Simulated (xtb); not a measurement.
# CH3F3Ge (GeMeF3): GFN-FF

What is the energy change on altering one bond length of CH3F3Ge (GeMeF3) at GFN-FF? 

The results are computed with xtb 6.7.1.

10 further runs of the same task are left out: 2 that didn't finish, 8 set aside as unsound or not needed.

## (1) The molecule

CH3F3Ge has 8 atoms, charge 0, and is taken as a singlet. SMILES: `[CH3][Ge]([F])([F])[F]`. The shape comes from GFN2-xTB, which is rough for such elements, and wasn't checked as a minimum.

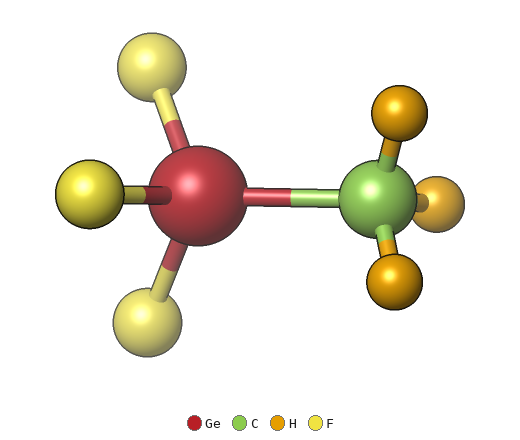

Viewed from a chosen angle; germanium red, carbon green, hydrogen amber, fluorine yellow.

## (2) Energy and forces at GFN-FF

File input.inp:

```
$chrg 0
$spin 0
$end
```

File struc.xyz:

```xyz
8
CH3F3Ge
Ge    -0.00172     0.00328    -0.83642
C      0.00250    -0.00412     1.12934
H     -1.02170     0.05303     1.48639
H      0.56624     0.85286     1.48603
H      0.46492    -0.92165     1.48211
F      1.54703    -0.01496    -1.58525
F     -0.75838     1.35759    -1.57894
F     -0.79890    -1.32603    -1.58325
```

Command:

```bash
$ xtb struc.xyz --gfnff -I input.inp --grad -P 1 > run.log 2> xtb.err
```

The log of the run:

```text
* xtb version 6.7.1
[...]
         ::                     SUMMARY                     ::
         :::::::::::::::::::::::::::::::::::::::::::::::::::::
         :: total energy              -0.822139462904 Eh    ::
         :: gradient norm              0.035687787888 Eh/a0 ::
         ::.................................................::
         :: bond energy               -0.791869667835 Eh    ::
         :: angle energy               0.013558405564 Eh    ::
         :: torsion energy             0.000004710999 Eh    ::
         :: repulsion energy           0.040209691628 Eh    ::
         :: electrostat energy        -0.081475211886 Eh    ::
         :: dispersion energy         -0.002536080102 Eh    ::
         :: HB energy                  0.000000000000 Eh    ::
         :: XB energy                  0.000000000000 Eh    ::
         :: bonded atm energy         -0.000031311272 Eh    ::
         :: external energy            0.000000000000 Eh    ::
         :: add. restraining           0.000000000000 Eh    ::
         :: total charge              -0.000000000000 e     ::
[...]
molecular dipole:
                 x           y           z       tot (Debye)
 q only:        0.004      -0.007       2.036       5.174
           -------------------------------------------------
          | TOTAL ENERGY               -0.822139462904 Eh   |
          | GRADIENT NORM               0.035687787888 Eh/α |
           -------------------------------------------------
########################################################################
[WARNING] Runtime exception occurred
-1- gfnff_setup: Could not read topology file.
########################################################################
[...]
```

Standard error:

```text
normal termination of xtb
```

Wall time 0.039 s (1 thread of Intel Xeon Platinum 8488C (Sapphire Rapids), shared host).

## (3) The distorted shape

File coord:

```
$coord angs
    -0.0710860     0.1409150    -0.8893370  Ge
    -0.0668660     0.1335150     1.0764230  C
    -1.0910660     0.1906650     1.4334730  H
     0.4968740     0.9904950     1.4331130  H
     0.4649200    -0.9216500     1.4821100  H
     1.4776640     0.1226750    -1.6381670  F
    -0.8277460     1.4952250    -1.6318570  F
    -0.8682660    -1.1883950    -1.6361670  F
$end
```

Command:

```bash
$ xtb --gff --grad -c 0 -- coord > run.log
```

The log of the run:

```text
* xtb version 6.7.1
[...]
         ::                     SUMMARY                     ::
         :::::::::::::::::::::::::::::::::::::::::::::::::::::
         :: total energy              -0.808791381731 Eh    ::
         :: gradient norm              0.120219970620 Eh/a0 ::
         ::.................................................::
         :: bond energy               -0.773201507527 Eh    ::
         :: angle energy               0.013546541252 Eh    ::
         :: torsion energy             0.000004474874 Eh    ::
         :: repulsion energy           0.034925443909 Eh    ::
         :: electrostat energy        -0.081498263769 Eh    ::
         :: dispersion energy         -0.002542945598 Eh    ::
         :: HB energy                  0.000000000000 Eh    ::
         :: XB energy                  0.000000000000 Eh    ::
         :: bonded atm energy         -0.000025124872 Eh    ::
         :: external energy            0.000000000000 Eh    ::
         :: add. restraining           0.000000000000 Eh    ::
         :: total charge              -0.000000000000 e     ::
[...]
molecular dipole:
                 x           y           z       tot (Debye)
 q only:        0.015      -0.027       2.054       5.222
           -------------------------------------------------
          | TOTAL ENERGY               -0.808791381731 Eh   |
          | GRADIENT NORM               0.120219970620 Eh/α |
           -------------------------------------------------
########################################################################
[WARNING] Runtime exception occurred
-1- gfnff_setup: Could not read topology file.
########################################################################
[...]
```

Standard error:

```text
normal termination of xtb
```

It took 0.03 s on 1 thread of Intel Xeon Platinum 8488C (Sapphire Rapids), shared host.

## (4) What came out

Level: GFN-FF.

| quantity | value |
| --- | --- |
| first shape: steric energy (arbitrary zero) | -0.82214 Eh |
| first shape: dipole moment (from atomic charges) | 5.17 D |
| first shape: dispersion energy | -6.66 kJ/mol |
| first shape: largest force on an atom | 1.571 eV/Å |
| distorted shape: steric energy (arbitrary zero) | -0.80879 Eh |
| distorted shape: dipole moment (from atomic charges) | 5.22 D |
| distorted shape: dispersion energy | -6.68 kJ/mol |
| distorted shape: largest force on an atom | 4.262 eV/Å |
| energy change with the C2–H5 bond stretched from 1.086 to 1.249 Å | 0.363 eV |

**Reading.** With the C2–H5 bond stretched from 1.086 to 1.249 Å the energy rises by 0.36 eV (8.4 kcal/mol). The first shape isn't relaxed at this level, so the change isn't measured from a minimum. The largest force (first shape) is 1.57 eV/Å: the shape isn't a stationary point for this species at this level.
